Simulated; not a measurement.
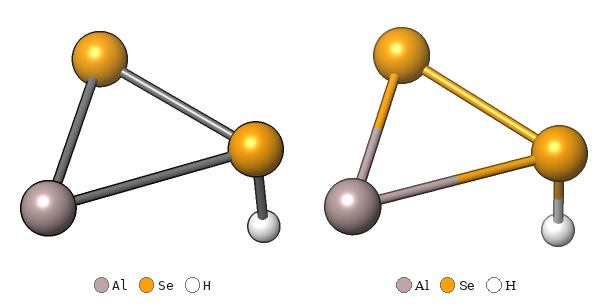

Two views of one molecule.

The geometry was computed by an optimisation with PBE0-D4/def2-TZVP. No frequency run is at hand to confirm it as a minimum.

Give the formula.

Answer. AlHSe₂, 4 atoms: 1 aluminium, 1 hydrogen and 2 selenium.

How many atoms are distinct by symmetry?

Answer. 4: 1 Al, 1 Se, 1 Se, 1 H.

The parts below concern this one geometry. Atoms keep their numbers from picture to picture.

## Dipole moment

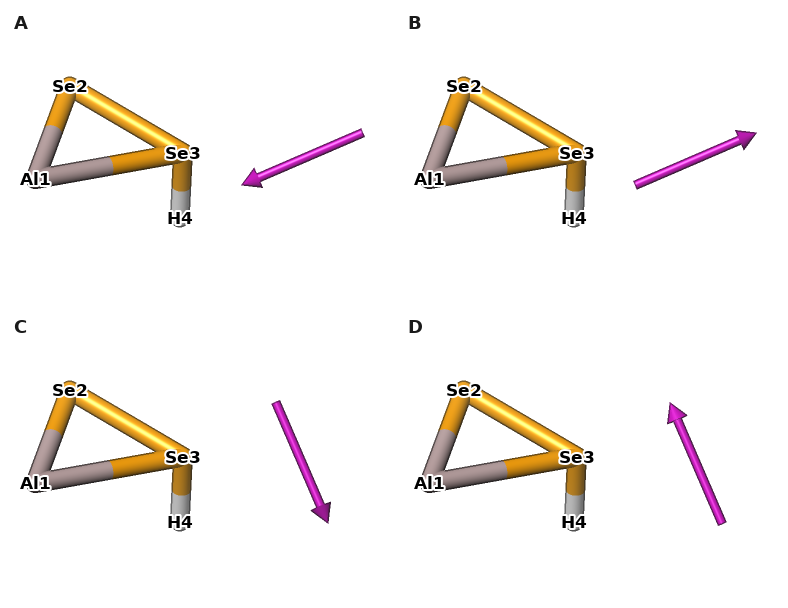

The same molecule four times, each with an arrow. No frequency run is at hand to confirm it as a minimum. Level of theory: RKS PBE0-D4/def2-TZVP.

Which arrow points along the dipole moment, from the negative to the positive end?

Answer. C. The dipole moment is 1.18 D; it points from the side of Se2 to the side of H4 (the outermost atoms at the two ends).

## Electronic properties

No frequency run is at hand to confirm it as a minimum. Method: RKS PBE0-D4/def2-TZVPP.

Estimate the HOMO–LUMO gap.

Answer. 4.44 eV.

Estimate the HOMO energy (Kohn–Sham orbital).

Answer. −6.27 eV.

## Charges

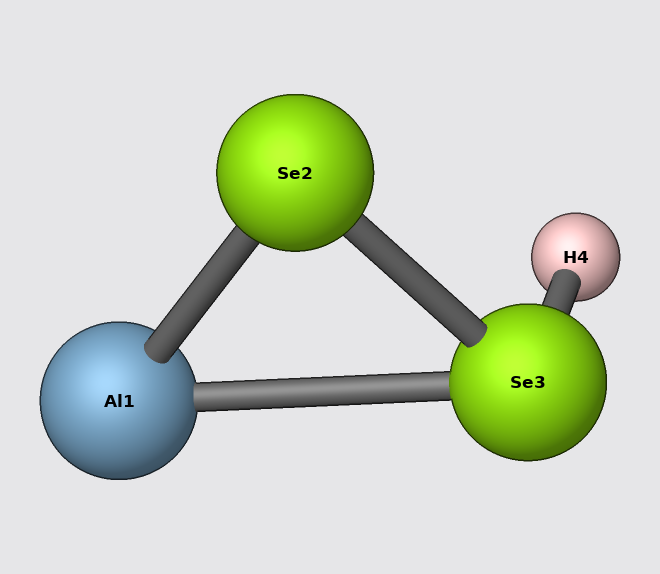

The questions are on Mulliken charges. No frequency run is at hand to confirm it as a minimum. Properties computed with RKS PBE0-D4/def2-TZVP.

Which atom carries the highest charge (most positive or least negative)?

Answer. Al1 (0.19 e).

And the lowest?

Answer. Se2 (−0.23 e).

List the Mulliken charges.

| atom | value (e) |
| --- | --- |
| Al1 | 0.19 |
| Se2 | −0.23 |
| Se3 | −0.10 |
| H4 | 0.14 |

Mulliken values depend strongly on the basis set and can even reverse the polarity of a bond.

Wall times with 4 atoms in the input: PBE0-D4/def2-TZVPP, 2.7 s; PBE0-D4/def2-TZVP, 19 s. They ran on 2 threads of Intel Xeon Platinum 8488C. Launch command: `dft run in.yaml --threads 2 --pin off --events-out ev --progress --plain --max-ram 4352MiB`. The times give a sense of scale, and aren't a controlled comparison. The hosts were shared, so the times are rough. The program was a development build.
